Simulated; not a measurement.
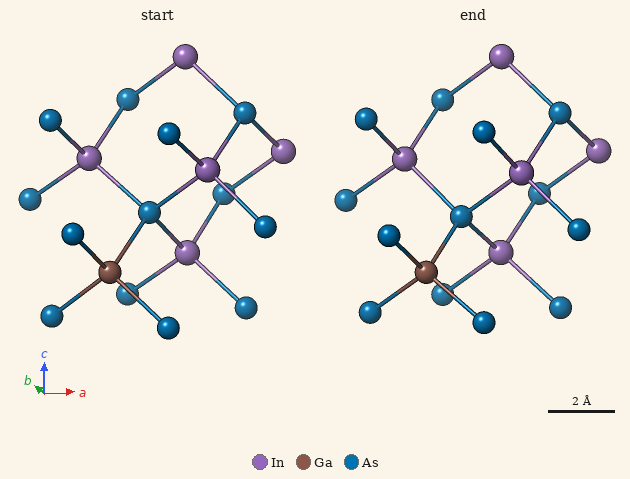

The structure of a crystal of In$_{30}$Ga$_{2}$As$_{32}$ (a generated structure, set up in P1) before (left) and after (right) a relaxation, at one scale.

The picture is a ball-and-stick view of the atoms within 5.0 Å of the atom that moves most (axes of the cell of the calculation (origin shifted)), seen slightly off an axis.

The calculation used an electronic-structure code, DFT, PBEsol, PAW, plane waves. (plane-wave cutoff 420 eV; k-point mesh 1 × 1 × 1; mesh shifted by (0.5, 0.5, 0.5); no spin polarisation; cell relaxed at fixed shape; force threshold 0.03 eV/Å; at most 80 steps)

What changed between the two?

Answer. An As atom moves most relative to the cell: 0.18 Å along [−2 −1 −2]. By element the largest moves are As 0.18 Å, In 0.12 Å, Ga 0.05 Å. The drawn cell changes as follows: a = b = c 12.123 → 12.137 Å (+0.1 %); the volume changes by +0.3 %. Among the contacts that change: As–Ga 2.676 → 2.481 Å, As–Ga 2.626 → 2.498 Å, As–Ga 2.587 → 2.481 Å, As–Ga 2.604 → 2.504 Å. Among the angles between lasting bonds that change: In–As–Ga 108.1° → 112.6°, As–Ga–As 107.5° → 112.0°, As–In–As 112.1° → 107.8°. The space group (tolerance 0.01 Å) goes from P1 (No. 1) to Cmm2 (No. 35). Over 4 geometry steps the energy falls by 13.4 meV per atom. The largest force component goes from 0.94 to 0.0038 eV/Å. The pressure goes from 0.41 to 0.00 GPa. Cost: 8.8 s on 1 × NVIDIA GB300 with 8 threads of Arm Neoverse-V2, peak memory 2.4 GiB.
